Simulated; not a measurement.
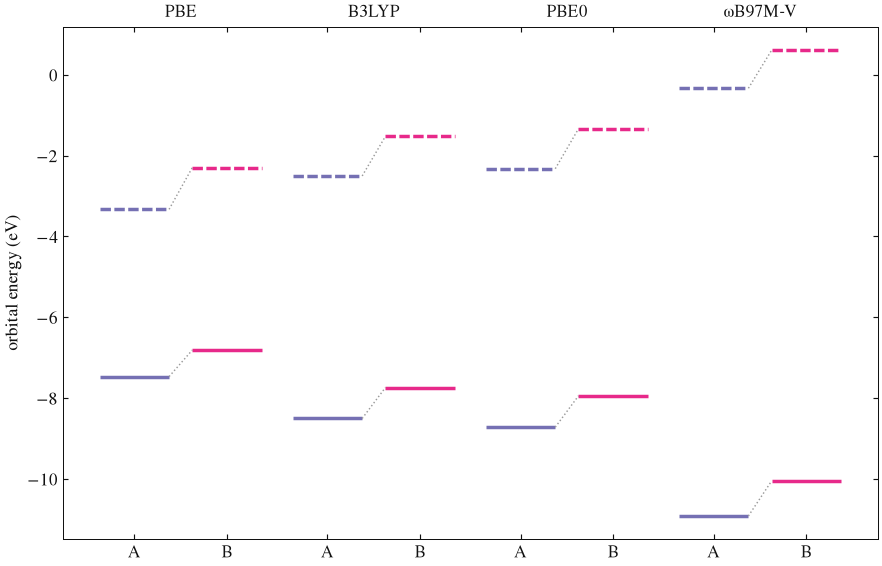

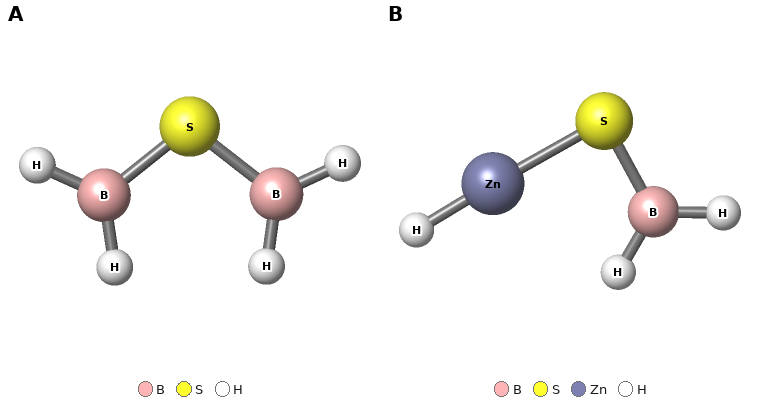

One change: A, B₂H₄S (SMILES BSB), becomes B, ZnBH₃S (SMILES B[S][ZnH]). BH₂ on S is replaced by ZnH. HOMO (solid) and LUMO (dashed) computed in def2-TZVPP at PBE0-D4/def2-TZVP geometries, both minima by their frequencies, gas phase. Empty levels above zero depend strongly on the basis.

### What does the change do to HOMO and LUMO?

PBE: the HOMO rises by 0.66 eV, the LUMO rises by 1.03 eV, and the separation goes from 4.14 to 4.51 eV. B3LYP: the HOMO rises by 0.76 eV, the LUMO rises by 0.98 eV, and the separation goes from 6.00 to 6.22 eV. PBE0: the HOMO rises by 0.77 eV, the LUMO rises by 0.99 eV, and the separation goes from 6.40 to 6.61 eV. ωB97M-V: the HOMO rises by 0.87 eV, the LUMO rises by 0.94 eV, and the separation goes from 10.59 to 10.66 eV.

### Do the functionals agree on the effect?

They agree on the direction for both levels; the HOMO shift lies between 0.66 and 0.87 eV and the LUMO shift between 0.94 and 1.03 eV, while the separations themselves differ by up to 6.4 eV between functionals.
